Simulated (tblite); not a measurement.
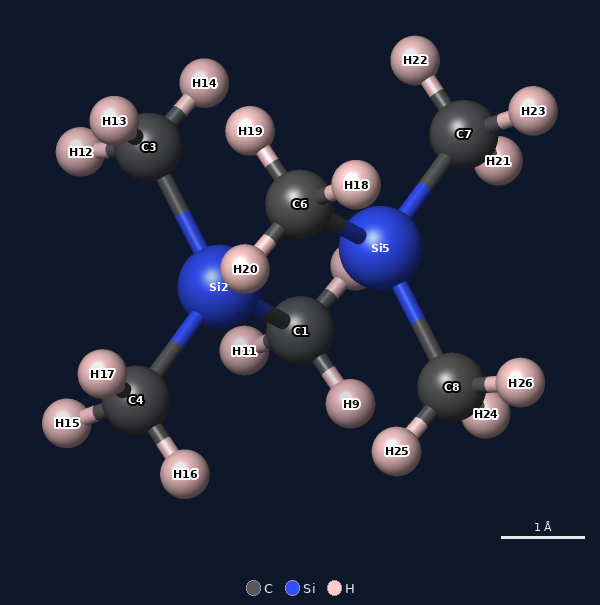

Figure 1. The input geometry (ball-and-stick view, seen at a tilt; atoms are numbered from 1 in the order of the input). Bond lengths as drawn: C–H 1.09 Å and C–Si 1.90 Å.

C$_{6}$H$_{18}$Si$_{2}$ (charge +1): frequency calculation

C$_{6}$H$_{18}$Si$_{2}$, charge +1, multiplicity 2, SMILES C[Si+](C)C.C[Si](C)C, computed with GFN2-xTB harmonic vibrations, gas phase (tblite 0.8.0).

Input file:
```
{"job": {"kind": "ir", "xc": "GFN2-xTB", "basis": "xTB"}, "charge": 1, "multiplicity": 2}
C     -1.690232    -0.748745    -1.758312
Si    -1.338701    -0.191216     0.019681
C     -1.997971     1.526105     0.480642
C     -1.537406    -1.530203     1.347904
Si     1.332384     0.198935    -0.013331
C      1.686292     0.753773     1.765075
C      1.530552     1.537921    -1.341607
C      1.989578    -1.517462    -0.480333
H     -1.151800    -1.655442    -2.018646
H     -1.432337     0.015033    -2.486326
H     -2.750302    -0.960602    -1.877546
H     -3.084265     1.504516     0.530918
H     -1.639125     1.858527     1.450540
H     -1.726446     2.279547    -0.253253
H     -2.589355    -1.777955     1.470303
H     -1.021603    -2.449316     1.084822
H     -1.170576    -1.206117     2.317606
H      2.747396     0.960701     1.884028
H      1.152092     1.662781     2.026129
H      1.425028    -0.008782     2.493187
H      1.168381     1.210433    -2.311986
H      1.009854     2.455107    -1.081315
H      2.582063     1.789206    -1.460961
H      1.623792    -1.848439    -1.448039
H      1.724285    -2.272525     0.254127
H      3.075363    -1.495222    -0.539756
```

The first line tells a small driver script what to run in tblite; the rest is the geometry in Å.

Run on 1 CPU thread, shared host.

Run as:
```bash
OMP_NUM_THREADS=1 python <driver script> task.json out
```

Output:
```
mode    cm-1     km/mol
  1     -17.7      0.00
  2      81.3      0.00
  3      84.8      0.27
  4      85.1      0.28
  5      85.7      0.00
  6      86.2      0.00
  7     104.3      0.19
  8     105.3      0.20
  9     113.4      0.00
 10     121.5      0.00
 11     121.8      0.00
 12     122.8      0.00
 13     161.0      9.10
 14     161.1      9.21
 15     170.2      0.00
 16     170.2      0.00
 17     191.9     34.13
 18     223.4      0.00
 19     629.7     13.39
 20     635.4      0.00
 21     751.9      0.00
 22     752.1      0.00
 23     756.9      8.78
 24     757.2      8.73
 25     771.7      0.00
 26     771.9      0.00
 27     774.3      0.50
 28     774.5      0.50
 29     774.6      0.03
 30     775.8      0.00
 31     843.7    486.44
 32     849.5      0.01
 33     849.7      0.03
 34     868.2      0.08
 35     870.7    336.11
 36     871.0    336.49
 37    1353.0      0.03
 38    1353.2      0.01
 39    1357.0     67.42
 40    1357.0     67.13
 41    1364.7      5.41
 42    1369.1      0.00
 43    1439.4      0.00
 44    1441.3      1.50
 45    1441.5      1.69
 46    1444.4      0.01
 47    1444.6      0.00
 48    1446.4      0.01
 49    1449.9     17.37
 50    1450.1     16.46
 51    1450.3      1.96
 52    1452.2      0.01
 53    1452.3      0.03
 54    1454.0     14.07
 55    3025.4      0.38
 56    3025.6      2.46
 57    3025.9      5.97
 58    3026.2      8.02
 59    3031.4      2.49
 60    3031.6     14.76
 61    3038.8     17.11
 62    3039.0     13.72
 63    3039.3      2.00
 64    3039.3      3.32
 65    3040.1     16.83
 66    3041.7      0.19
 67    3041.9      0.03
 68    3043.2      0.03
 69    3046.3      0.02
 70    3046.4      0.03
 71    3048.5      9.37
 72    3048.9      8.29
ZPE 577.118  H(298)-E 624.344  G(298)-E 466.879 kJ/mol  S 528.14 J/(mol K)
```

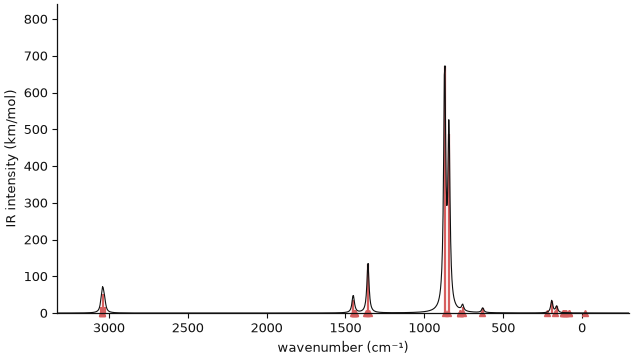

Figure 2. Harmonic infrared spectrum, unscaled: sticks (degenerate modes added up, dark ones marked on the axis) with a Lorentzian envelope of 16 cm⁻¹ full width, scaled to the tallest stick; imaginary modes are drawn at negative wavenumbers. 72 modes from 18i to 3049 cm⁻¹, 1 imaginary beyond 8i (18i cm⁻¹): not a clean minimum; so soft a mode can be a shallow saddle, an incomplete relaxation or noise of the force constants. The strongest line is at 871 cm⁻¹ (673 km/mol).

Results in brief:

- outcome: converged
- total energy: −680.9032 eV
- zero-point energy: 137.9340 kcal/mol
- wall time: 1.8 s
- peak memory: 0.3 GiB

Hardware used: one thread of Arm Neoverse V1. The machine was shared with other jobs.
